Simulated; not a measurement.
# Mo: single-point calculation

- system: Mo (Im-3m, 1 atom in the cell)
- method: DFT, PBE, PAW with the program's default frozen-core files, scalar-relativistic, no spin polarisation

Its volume is 0.91 times that of the source entry. It belongs to a series of runs on one base structure; here: volume scaled by 0.908, to set the pressure.

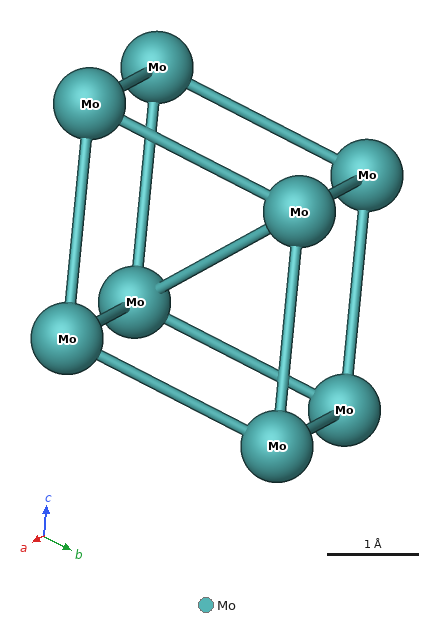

*The input geometry (ball-and-stick view of the cell of the calculation, seen slightly off an axis).*

Near neighbours in the crystal (not all of them lie inside the picture): Mo has 8 Mo at 2.65 Å.

Key numbers:

```json
{"quantity": "outcome", "value": "converged"}
{"quantity": "space group (tolerance 0.01 Å)", "value": "Im-3m (229)"}
{"quantity": "electrons treated", "value": "14"}
{"quantity": "free energy", "value": "−4955.8939 eV"}
{"quantity": "Fermi energy", "value": "23.355 eV"}
{"quantity": "pressure", "value": "30.86 GPa"}
{"quantity": "largest force (length of the vector)", "value": "under 0.001 eV/Å"}
{"quantity": "hardware", "value": "2 threads of Arm Neoverse V2, 24 GiB of memory available, shared host"}
{"quantity": "wall time", "value": "0.86 s (CPU time 1.6 s)"}
{"quantity": "peak memory", "value": "0.29 GiB"}
```

The cell is under a pressure of 31 GPa at this level, so it is not at its equilibrium volume.

The input:
```yaml
crystal:
  lattice:
    - [-1.5302490222, 1.5302490222, 1.5302490222]
    - [1.5302490222, -1.5302490222, 1.5302490222]
    - [1.5302490222, 1.5302490222, -1.5302490222]
  atoms:
    - { symbol: Mo, position: [0.0, 0.0, 0.0] }
kpoints:
  mp_grid: { grid: [18, 18, 18] }
scf:
  occupations: { method: fermi_dirac, width: 0.05 }
hamiltonian:
  xc: pbe
  pseudopotentials: { kind: paw }
output:
  forces: true
  stress: true
  eigenvalues: true
```

Command:
```bash
dft run input.yaml --threads 2 --pin off --max-ram 5120MiB --backend cpu --events-out ev --progress --plain --runs-dir out
```

Log:
```
Engine: dft, aarch64-unknown-linux-gnu
Pseudopotentials: kind: paw
Pseudopotential: Mo, paw, valence charge 14, recommended cutoff 420 eV (normal), Mo.paw
Functional definition: PBE
  parameter kappa = 0.804
  parameter beta = 0.06672455060314922
  exchange = pbe_x(kappa = kappa, mu = beta*pi^2/3)
  correlation = pbe_c(beta = beta)
Crystal: 1 atoms, lattice volume = 14.333 Å³
Basis set: ecut = 420 eV, 321 PW (Γ), exchange–correlation on 36×36×36 points (8 copies of the dense FFT grid, shifted against one another)
Bands: 11, of which v1, the nominal top of the filled ones, is band 7 counted from 1 (6 counted from 0)
Symmetry: 48 space group operations
Space group: Im-3m (ITA 229), of the structure as read, at distance tolerance 2.4e-5 Å
k-points: 195 of 5832
Non-local potential: Mo, projectors of the file, l = 0: 3, l = 1: 2, l = 2: 2, l = 3: 1
PAW form: soft (Blöchl's): semilocal exchange-correlation on the pseudo side does not see the compensation charge
PAW one-centre angular grid: Mo, 590 points (default); XC on 64 Gauss nodes
Initial density: superposition of atomic densities (neutral atoms: chi_scale 0, normalization atom), corrected by the library's trained network
Initial wavefunctions: pseudopotential atomic-orbital guess
Functional: x = pbe(κ = 0.804, μ = 0.2195149727645171), c = pbe(β = 0.06672455060314922)
SCF iter   1: F=—  HF=-4955.894031 eV  |F-HF|=—  |Δ(HF+E_count)|=         —  Δρ=4.21e-3  dr2=9.35e-4  ethr=1.77e-3  ⟨swp⟩=5.0  Hψ=12649  notcnv=0
preconditioner: auto → none  [metal: Δε(μ)=0.063 eV  Ē_g=9.085 eV  σ=0.050 eV  W_gap=0.30  n_scr=0 (ndim 8)  ℏωp=24.0 eV  f_vac=0.000  D(μ)=0.42/eV (n_scr^D=0)]
SCF iter   2: F=—  HF=-4955.893931 eV  |F-HF|=—  |Δ(HF+E_count)|=   1.00e-4  Δρ=2.04e-3  dr2=1.84e-4  ethr=6.68e-6  ⟨swp⟩=1.9  Hψ=4206  notcnv=0
SCF iter   3: F=—  HF=-4955.893926 eV  |F-HF|=—  |Δ(HF+E_count)|=   4.45e-6  Δρ=3.07e-4  dr2=1.00e-5  ethr=1.31e-6  ⟨swp⟩=1.9  Hψ=3299  notcnv=0
SCF iter   4: F=—  HF=-4955.893919 eV  |F-HF|=—  |Δ(HF+E_count)|=   6.76e-6  Δρ=5.12e-5  dr2=1.23e-7  ethr=7.18e-8  ⟨swp⟩=3.0  Hψ=3467  notcnv=0
iter 5 did not close the SCF: its close was put off for the readings that it lacked (scf_convergence_deferred on its scf_iter line)
SCF iter   5: F=-4955.893919 eV  HF=-4955.893919 eV  |F-HF|=1.27e-8  |Δ(HF+E_count)|=   9.43e-9  Δρ=1.83e-5  dr2=1.81e-8  ethr=8.78e-10  ⟨swp⟩=2.0  Hψ=3504  notcnv=0
SCF iter   6: F=-4955.893919 eV  HF=-4955.893919 eV  |F-HF|=9.86e-10  |Δ(HF+E_count)|=   6.65e-9  Δρ=5.78e-6  dr2=1.54e-9  ethr=1.29e-10  ⟨swp⟩=1.9  Hψ=6979  notcnv=0
SCF 1 converged in 6 iterations: F = -4955.893919 eV  dr2 = 1.54e-9
  greatest PAW one-centre occupation: 0.998 electrons in one spin orbital (limit 2), on the Mo atom at site 0 (counted from 0), in its partial waves of l = 0
```

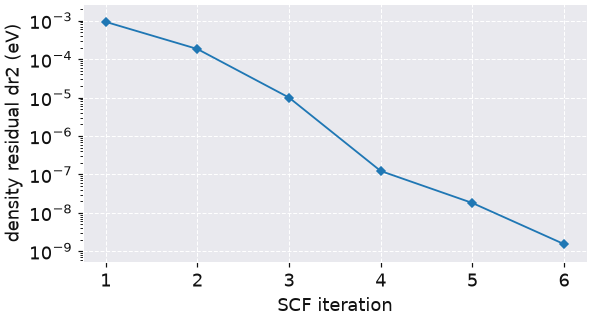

*Convergence of the self-consistent field: density residual dr2 against the SCF iteration.*

The residual falls at every step.

```
SCF converged after 6 iterations
Free energy (F): -4955.893919 eV
Harris-Foulkes:  -4955.893919 eV  (|F-HF|=9.86e-10)
Internal energy: -4955.890004 eV  (E = F + TS)
E sigma→0 (E₀):  -4955.891962 eV
Entropy (-TS):   -0.003915 eV (-3.915 meV/atom)
Fermi energy:    23.355273 eV
--- Per-component energies (eV) ---
  E_band       = -25.317995
  E_kinetic    = 445.287925
  E_local      = -721.214906  (includes V_loc(G=0)·N_el)
  E_nonlocal   = 143.275739
  E_hartree    = 241.481690
  E_xc         = -185.007221
  E_vxc        = -231.067741  (∫ρ·V_xc dr)
  E_paw        = -3201.698870  (= ΣΔE_a)
  E_vpaw       = -144.561593  (= ΣTr[D̂ρ^β])
  E_aug_tail   = 0.000045  (compensation charges beyond the density's cutoff)
  E_ewald      = -1678.014405
  E_smearing   = -0.003915  (= −TS)
  E_closure    = 0.000000  (closes the sum)
  Σ components = -4955.893919   (vs F -4955.893919, Δ=0.00e0)
--- Forces (eV/Å), atoms counted from 1 ---
  atom   1  Mo     0.00000000     0.00000000     0.00000000
  max |Σ_I F_I| component: 5.55e-32 eV/Å
--- Stress (GPa, compression-positive) ---
       30.863814      -0.000000      -0.000000
       -0.000000      30.863814      -0.000000
        0.000000       0.000000      30.863814
  P = ⅓ Tr σ = 30.8638 GPa (308.638 kbar)
--- Band table (eV; the first three rows and the last of 195) ---
  k-point 0: bands = ["-38.0010", "-11.0301", "-11.0301", "-11.0301", "15.8304", "21.7719", "21.7719", "21.7719", "25.1295", "25.1295", "38.1075"]
  k-point 1: bands = ["-37.9901", "-11.0900", "-11.0482", "-11.0306", "15.9819", "21.6831", "21.7577", "21.9163", "24.9917", "25.1307", "38.2285"]
  k-point 2: bands = ["-37.9585", "-11.2609", "-11.1001", "-11.0322", "16.4104", "21.4371", "21.6962", "22.3435", "24.6937", "25.1407", "38.5283"]
  k-point 194: bands = ["-37.3695", "-12.2760", "-12.2760", "-12.2760", "17.1761", "17.1761", "27.8079", "27.8079", "27.8079", "33.0773", "33.0773"]
```
